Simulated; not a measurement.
# Ba on Ir(100): the work function

The potential energy of an electron, averaged over planes parallel to the surface, for a clean slab of Ir(100) and one with Ba on its upper face (PBE). Zero is each slab's Fermi level.

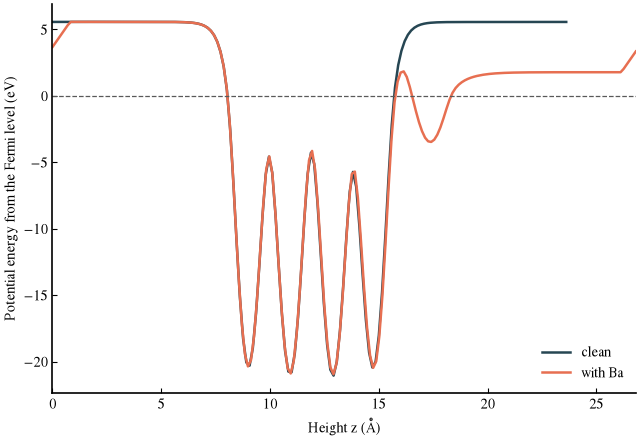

There is one Ba atom to 29.5 Å² of surface. Ba lowers the work function of the covered face from 5.56 to 1.78 eV; the bare lower face of the same slab stays at 5.57 eV. A drop means that the layer carries a dipole with its positive end outwards, of 0.62 e Å for each adsorbate. The slopes at the cell's edges are the counter-step of the dipole correction.

Unless a measurement is named, the values are calculated.

Measured cost of the runs behind these results (PBE, cutoff 420 eV), all on 4 threads of Arm Neoverse V1, shared host:

| run | formula | atoms | k-mesh | wall time |
| --- | --- | --- | --- | --- |
| relaxation of atoms | Ir | 4 | 11×11×1 | 22 s |
| relaxation of atoms and DOS | BaIr16 | 17 | 6×6×1 | 7.6 min |
